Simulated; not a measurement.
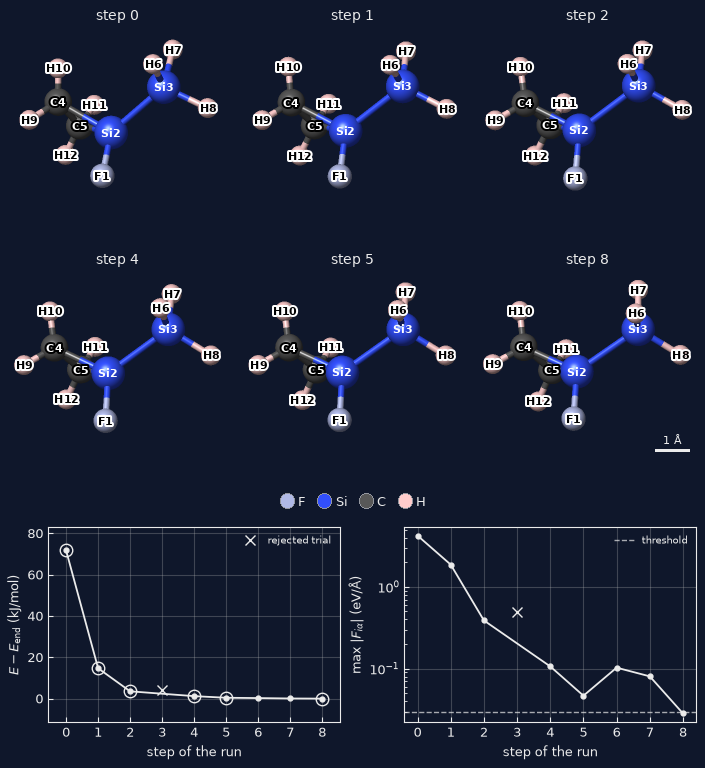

Frames of a relaxation of C2H7FSi2 (coarse preliminary run), marked on the history of the run. The picture is a ball-and-stick view, seen at a tilt.

The start comes from a force field.

Theory: RKS PBE-D4/def2-SVP. (force threshold 0.03 eV/Å; at most 200 steps)

Question: What happens along the run?

Answer: The atom that moves furthest after the best rigid fit is H6 (0.46 Å). By element the largest moves are H 0.46 Å, Si 0.26 Å, F 0.22 Å, C 0.14 Å. Some distances before and after: Si2–Si3 2.207 → 2.325 Å, F1–Si2 1.549 → 1.648 Å, C4–H10 1.021 → 1.104 Å, C5–H12 1.047 → 1.104 Å. Bond angles that change, for instance: Si3–Si2–C4 111.9° → 123.2°, Si2–C4–H9 108.8° → 117.7°, C5–C4–H10 123.9° → 117.5°. The energy falls by 71.7 kJ/mol in 7 accepted moves (8 points after the start). The largest force component goes from 4.2 to 0.028 eV/Å. The line search rejected the trial step at point 3 of the run, counted from 0. The run took 14 s on 4 threads of Arm Neoverse V1 (shared host). From step 0 to 1: H10 moves most (0.17 Å), energy −57.0 kJ/mol. From step 1 to 2: H10 moves most (0.10 Å), energy −11.2 kJ/mol. From step 2 to 4: F and H atoms move most (0.10 Å), energy −2.33 kJ/mol. From step 4 to 5: H atoms move most (0.10 Å), energy −0.79 kJ/mol. From step 5 to 8: H6 moves most (0.15 Å), energy −0.42 kJ/mol.

```csv
step,"E − E(0), kJ/mol","largest force component, eV/Å",note
0,0.00,4.2158,
1,-57.02,1.8657,
2,-68.18,0.3884,
3,-67.78,0.4878,rejected
4,-70.51,0.1067,
5,-71.30,0.0468,
6,-71.45,0.1030,
7,-71.65,0.0807,
8,-71.72,0.0284,
```
